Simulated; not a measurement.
CH₈OSi: several calculations on one system

### Relaxation

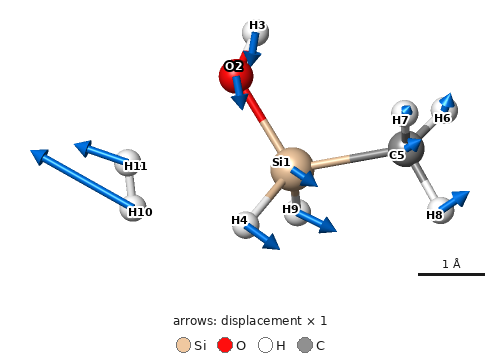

This is a relaxation of CH₈OSi. The starting structure is drawn; blue arrows show the displacements, at their true length. The two geometries are superimposed by the best rigid fit.

A ball-and-stick model, seen at a tilt.

The run was meant to prepare an end point of a later path (reaction) calculation, from a guessed geometry; whether the relaxed structure still is that end point isn't judged here.

These are results of RHF/def2-SVP, not measurements. (no spin polarisation; force threshold 0.03 eV/Å; at most 50 steps)

**Which element moves most?**

Hydrogen: up to 1.85 Å, against 0.54 Å for oxygen.

**What did the optimiser do to the structure, and how much energy did it gain?**

The energy falls by 0.263 eV in 18 accepted moves (19 points after the start). The largest force component goes from 1.3 to 0.026 eV/Å. The line search rejected the trial step at point 9 of the run, counted from 0. The forces were under the threshold at step 16 (counted from 0), but the run went on from there. The largest move after the best rigid fit is that of H10, 1.85 Å. By element the largest moves are H 1.85 Å, O 0.54 Å, Si 0.48 Å, C 0.30 Å. Some distances before and after: H10–H11 0.710 → 0.748 Å, Si1–O2 1.671 → 1.659 Å, Si1–H9 1.481 → 1.486 Å. Cost: 19 s on 1 thread of Intel(R) Xeon(R) 6975P-C (Granite Rapids), with other jobs on the host, peak memory 0.16 GiB.

Limits of the set-up: the start holds two separate molecules, 2.2 Å apart at their closest, whose relative position is a soft coordinate and is computed without a dispersion correction; Hartree-Fock leaves out electron correlation.

### Relaxation

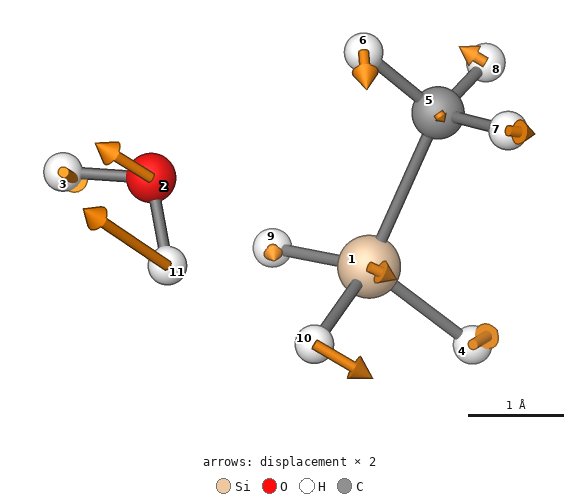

A relaxation of CH₈OSi. The starting structure is drawn; orange arrows show the displacements, magnified 2 times. The two geometries are superimposed by the best rigid fit.

Style: ball-and-stick. Shown at a tilt.

The run was meant to prepare an end point of a later path (reaction) calculation, from a guessed geometry; whether the relaxed structure still is that end point isn't judged here.

The calculation used RHF/def2-SVP. Set-up: no spin polarisation; force threshold 0.03 eV/Å; at most 50 steps.

Q: Atoms of which element are displaced furthest, and by how much?

A: Hydrogen: up to 0.70 Å, against 0.40 Å for oxygen.

Q: Describe the change and its energy.

A: The energy falls by 0.176 eV in 8 accepted moves (11 points after the start). Largest force component: 1.4 eV/Å at the start, 0.022 eV/Å at the end. The line search rejected the trial steps at points 3, 7, 10 of the run, counted from 0. The forces were under the threshold at step 9 (counted from 0), but the run went on from there. H11 moves most after the best rigid fit: 0.70 Å. By element the largest moves are H 0.70 Å, O 0.40 Å, Si 0.18 Å, C 0.06 Å. Some distances before and after: O2–H11 0.968 → 0.946 Å, Si1–H10 1.470 → 1.486 Å, Si1–H4 1.491 → 1.486 Å, Si1–H9 1.481 → 1.486 Å. Cost: 12 s on 1 thread of Intel(R) Xeon(R) 6975P-C (Granite Rapids), with other jobs on the host, peak memory 0.17 GiB.

Limits of the set-up: Hartree-Fock leaves out electron correlation.

### Path

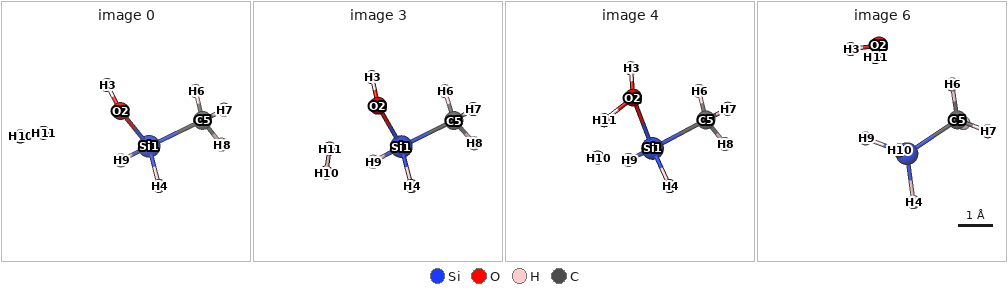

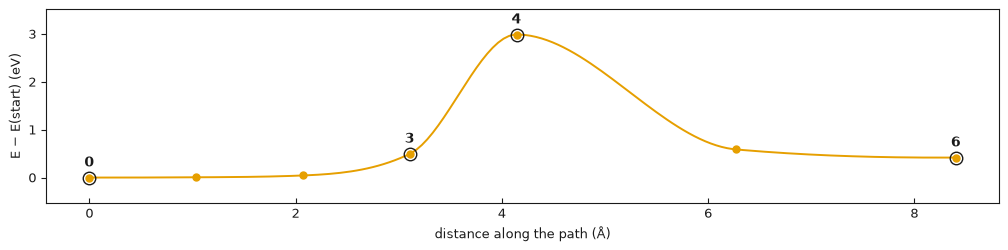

NEB run on CH₈OSi, made up at the start of CH$_{6}$OSi and H₂. Images are numbered from 0 (start) to 6 (end). A ball-and-stick model, seen at a tilt.

All numbers below come from an electronic-structure code, RHF/def2-SVP. Set-up: 5 movable images; climbing image; force threshold 0.05 eV/Å; iteration limit 60; starting path through a guess of the saddle point.

### Read off the barrier and say what moves.

The highest point, image 4, lies 2.99 eV above the start and 2.57 eV above the end; the end is at +0.42 eV relative to the start. Breaking: H10–H11 (0.75 → 1.15 at the top → 2.89 Å), Si1–O2 (1.66 → 1.86 at the top → 3.46 Å). Forming: O2–H11 (2.75 → 1.10 at the top → 0.95 Å), Si1–H10 (4.65 → 1.85 at the top → 1.49 Å). The band converged in 31 iterations. The largest component of the band force went from 12 to 0.044 eV/Å. The climbing image converged on the top of the path. Its vibrational analysis gives one imaginary mode (1617i cm⁻¹), as a transition state must have.

Limits of the set-up: the start holds two separate molecules, 2.8 Å apart at their closest, whose relative position is a soft coordinate and is computed without a dispersion correction; Hartree-Fock leaves out electron correlation.
